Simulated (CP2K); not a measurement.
**BHO2 (oxoborinic acid) at r2SCAN/TZV2P-MOLOPT-SCAN-GTH (core potential)**

Aim: the energy change on altering one bond length of BHO2 (oxoborinic acid) at r2SCAN/TZV2P-MOLOPT-SCAN-GTH (core potential), from 2 runs. 

Program for the calculation: CP2K 2026.2.

1 further run of the same task is left out (set aside as unsound or not needed).

## 1. The structure to begin with

BHO2 has 4 atoms, charge 0, and is taken as a singlet. SMILES: `O=BO`. The shape is that of a PBE0-D4/def2-TZVP optimisation.

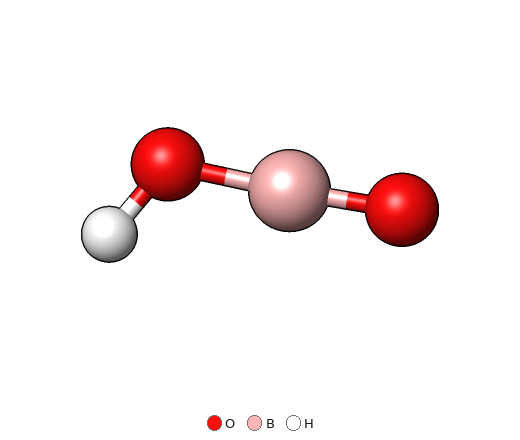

Viewed from a chosen angle; oxygen red, boron pink, hydrogen white.

## 2. The energy at r2SCAN/TZV2P-MOLOPT-SCAN-GTH (core potential)

molecule.xyz

```xyz
4

O     -1.555100     0.523500     0.428500
B     -0.423900     0.132000     0.248600
O      0.816700    -0.302000     0.108600
H      1.162300    -0.353500    -0.785700
```

calc.inp

```
&GLOBAL
    PROJECT calc
    RUN_TYPE ENERGY
    PRINT_LEVEL MEDIUM
&END GLOBAL

&FORCE_EVAL
    METHOD QUICKSTEP
    &DFT
        BASIS_SET_FILE_NAME BASIS_MOLOPT_UZH
        POTENTIAL_FILE_NAME POTENTIAL_UZH
        &QS
            METHOD GPW
            EPS_DEFAULT 1.0E-10
        &END QS
        &MGRID
            CUTOFF 550
            REL_CUTOFF 50
            NGRIDS 4
        &END MGRID
        &POISSON
            PERIODIC NONE
            POISSON_SOLVER MULTIPOLE
        &END POISSON
        &SCF
            SCF_GUESS ATOMIC
            EPS_SCF 1.0E-06
            MAX_SCF 100
            ADDED_MOS 5
            &DIAGONALIZATION
                ALGORITHM STANDARD
            &END DIAGONALIZATION
            &MIXING
                METHOD PULAY_MIXING
                ALPHA 0.4
                NBUFFER 8
            &END MIXING
        &END SCF
        &XC
            &XC_FUNCTIONAL
                &MGGA_X_R2SCAN
                &END MGGA_X_R2SCAN
                &MGGA_C_R2SCAN
                &END MGGA_C_R2SCAN
            &END XC_FUNCTIONAL
        &END XC
        &PRINT
            &MOMENTS
                PERIODIC F
                REFERENCE COM
                MAX_MOMENT 1
            &END MOMENTS
            &MO ON
                ENERGIES T
                OCCUPATION_NUMBERS T
                NDIGITS 6
                &EACH
                    QS_SCF 0
                &END EACH
                ADD_LAST NUMERIC
            &END MO
            &HIRSHFELD OFF
            &END HIRSHFELD
        &END PRINT
    &END DFT
    &SUBSYS
        &CELL
            ABC 9.7 7.9 8.2
            PERIODIC NONE
        &END CELL
        &TOPOLOGY
            COORD_FILE_NAME molecule.xyz
            COORD_FILE_FORMAT XYZ
            &CENTER_COORDINATES
            &END CENTER_COORDINATES
        &END TOPOLOGY
        &KIND O
            BASIS_SET TZV2P-MOLOPT-SCAN-GTH-q6
            POTENTIAL GTH-SCAN-q6
        &END KIND
        &KIND B
            BASIS_SET TZV2P-MOLOPT-SCAN-GTH-q3
            POTENTIAL GTH-SCAN-q3
        &END KIND
        &KIND H
            BASIS_SET TZV2P-MOLOPT-SCAN-GTH-q1
            POTENTIAL GTH-SCAN-q1
        &END KIND
    &END SUBSYS
&END FORCE_EVAL
```

Run with:

```bash
$ OMP_NUM_THREADS=1 cp2k.psmp -i calc.inp -o calc.out
```

Output:

```text
CP2K| version string:                                       CP2K version 2026.2
[...]
 GLOBAL| Method name                                                        CP2K
[...]
 GLOBAL| Run type                                                         ENERGY
[...]
 DFT| Spin restricted Kohn-Sham (RKS) calculation                            RKS
 DFT| Multiplicity                                                             1
[...]
 DFT| Charge                                                                   0
[...]
 FUNCTIONAL| MGGA_X_R2SCAN:
[...]
 FUNCTIONAL| MGGA_C_R2SCAN:
[...]
 QS| Method:                                                                 GPW
[...]
 QS| Density cutoff [a.u.]:                                                275.0
[...]
 QS| Relative density cutoff [a.u.]:                                        25.0
[...]
                             - Atoms:                                          4
[...]
                             - Spherical basis functions:                    101
[...]
 Number of electrons:                                                         16
[...]
     1 NoMix/Diag. 0.40E+00    2.0     1.27814826       -35.1498484064 -3.51E+01
[...]
    17 Pulay/Diag. 0.40E+00    2.3     0.00000093       -35.4825254996  1.87E-06
  *** SCF run converged in    17 steps ***
[...]
  Overlap energy of the core charge distribution:               0.00001323548377
  Self energy of the core charge distribution:                -92.09801148127579
  Core Hamiltonian energy:                                     26.34530979586545
  Hartree energy:                                              38.68947730374055
  Exchange-correlation energy:                                 -8.41931435341958
  Total energy:                                               -35.48252549960559
[...]
                     Mulliken Population Analysis
 #  Atom  Element  Kind  Atomic population                           Net charge
       1     O        1          6.507216                             -0.507216
       2     B        2          2.339215                              0.660785
       3     O        1          6.354396                             -0.354396
       4     H        3          0.799174                              0.200826
 # Total charge                             16.000000                 -0.000000
[...]
  Dipole moment [Debye]
    X=  0.3186284E+01 Y= -0.9912057E+00 Z= -0.1985891E+01  Total=      3.8831249
 ENERGY| Total FORCE_EVAL ( QS ) energy [hartree]            -35.482525499605586
[...]
```

It took 39 s on 1 thread of Arm Neoverse V1, shared host; peak memory 1.5 GiB.

## 3. The distorted shape, same level

qs.inp

```
&GLOBAL
    PROJECT qs
    RUN_TYPE ENERGY
    PRINT_LEVEL MEDIUM
&END GLOBAL
&FORCE_EVAL
    METHOD QS
    &DFT
        BASIS_SET_FILE_NAME BASIS_MOLOPT_UZH
        POTENTIAL_FILE_NAME POTENTIAL_UZH
        &QS
            METHOD GPW
            EPS_DEFAULT 1.0E-10
        &END QS
        &MGRID
            CUTOFF 550
            REL_CUTOFF 50
            NGRIDS 4
        &END MGRID
        &POISSON
            PERIODIC NONE
            POISSON_SOLVER MULTIPOLE
        &END POISSON
        &SCF
            SCF_GUESS ATOMIC
            EPS_SCF 1.0E-06
            MAX_SCF 40
            &OT
                MINIMIZER DIIS
                PRECONDITIONER FULL_ALL
            &END OT
            &OUTER_SCF
                EPS_SCF 1.0E-06
                MAX_SCF 8
            &END OUTER_SCF
        &END SCF
        &XC
            &XC_FUNCTIONAL
                &MGGA_X_R2SCAN
                &END MGGA_X_R2SCAN
                &MGGA_C_R2SCAN
                &END MGGA_C_R2SCAN
            &END XC_FUNCTIONAL
        &END XC
        &PRINT
            &MOMENTS
                PERIODIC F
                REFERENCE COM
                MAX_MOMENT 1
            &END MOMENTS
            &MO_CUBES
                NLUMO 5
                NHOMO -1
                WRITE_CUBE F
            &END MO_CUBES
            &HIRSHFELD OFF
            &END HIRSHFELD
        &END PRINT
    &END DFT
    &SUBSYS
        &CELL
            ABC 10 7.9 8.9
            PERIODIC NONE
        &END CELL
        &COORD
            O     -1.831563     0.564697     1.143896
            B     -0.700363     0.173197     0.963996
            O      0.540237    -0.260803     0.823996
            H      1.162300    -0.353500    -0.785700
        &END COORD
        &TOPOLOGY
            &CENTER_COORDINATES
            &END CENTER_COORDINATES
        &END TOPOLOGY
        &KIND O
            BASIS_SET TZV2P-MOLOPT-SCAN-GTH-q6
            POTENTIAL GTH-SCAN-q6
        &END KIND
        &KIND B
            BASIS_SET TZV2P-MOLOPT-SCAN-GTH-q3
            POTENTIAL GTH-SCAN-q3
        &END KIND
        &KIND H
            BASIS_SET TZV2P-MOLOPT-SCAN-GTH-q1
            POTENTIAL GTH-SCAN-q1
        &END KIND
    &END SUBSYS
&END FORCE_EVAL
```

Run with:

```bash
$ OMP_NUM_THREADS=1 cp2k.psmp -i qs.inp -o qs.out
```

Output:

```text
CP2K| version string:                                       CP2K version 2026.2
[...]
 GLOBAL| Method name                                                        CP2K
[...]
 GLOBAL| Run type                                                         ENERGY
[...]
 DFT| Spin restricted Kohn-Sham (RKS) calculation                            RKS
 DFT| Multiplicity                                                             1
[...]
 DFT| Charge                                                                   0
[...]
 FUNCTIONAL| MGGA_X_R2SCAN:
[...]
 FUNCTIONAL| MGGA_C_R2SCAN:
[...]
 QS| Method:                                                                 GPW
[...]
 QS| Density cutoff [a.u.]:                                                275.0
[...]
 QS| Relative density cutoff [a.u.]:                                        25.0
[...]
                             - Atoms:                                          4
[...]
                             - Spherical basis functions:                    101
[...]
 Number of electrons:                                                         16
[...]
     1 OT DIIS     0.15E+00    2.2     0.15019379       -34.0821900189 -3.41E+01
[...]
    24 OT DIIS     0.15E+00    2.6     0.00000090       -35.3435310835 -7.30E-10
  *** SCF run converged in    24 steps ***
[...]
  Overlap energy of the core charge distribution:               0.00001321305721
  Self energy of the core charge distribution:                -92.09801148127579
  Core Hamiltonian energy:                                     25.88031631241955
  Hartree energy:                                              39.09996151547644
  Exchange-correlation energy:                                 -8.22581064313073
  Total energy:                                               -35.34353108345331
[...]
                     Mulliken Population Analysis
 #  Atom  Element  Kind  Atomic population                           Net charge
       1     O        1          6.493710                             -0.493710
       2     B        2          2.335265                              0.664735
       3     O        1          6.509136                             -0.509136
       4     H        3          0.661889                              0.338111
 # Total charge                             16.000000                  0.000000
[...]
  Dipole moment [Debye]
    X=  0.3201040E+01 Y= -0.9323501E+00 Z= -0.2768936E+01  Total=      4.3339289
[...]
 WARNING : did not converge in ot_eigensolver
 number of iterations          299  exceeded maximum
 current gradient / target gradient   3.3192555786781060E-004  /    1.0000000000000001E-005
[...]
 HOMO - LUMO gap [eV] :    1.819219
 ENERGY| Total FORCE_EVAL ( QS ) energy [hartree]            -35.343531083453314
[...]
```

Run time: 65 s. Hardware: 1 thread of Arm Neoverse V1, shared host; peak memory 0.94 GiB.

## 4. Outcome

At r2SCAN/TZV2P-MOLOPT-SCAN-GTH (core potential):

| quantity | value |
| --- | --- |
| first shape: total energy | -35.48253 Eh |
| first shape: dipole moment | 3.88 D |
| first shape: HOMO energy | -8.10 eV |
| first shape: LUMO energy | -0.45 eV |
| first shape: HOMO–LUMO gap | 7.65 eV |
| distorted shape: total energy | -35.34353 Eh |
| distorted shape: dipole moment | 4.33 D |
| distorted shape: HOMO energy | -7.91 eV |
| distorted shape: LUMO energy | -6.09 eV |
| distorted shape: HOMO–LUMO gap | 1.82 eV |
| energy change with the O3–H4 bond stretched from 0.960 to 1.728 Å | 3.782 eV |

With the O3–H4 bond stretched from 0.960 to 1.728 Å the energy rises by 3.78 eV (365 kJ/mol). The first shape isn't relaxed at this level, so the change isn't measured from a minimum.
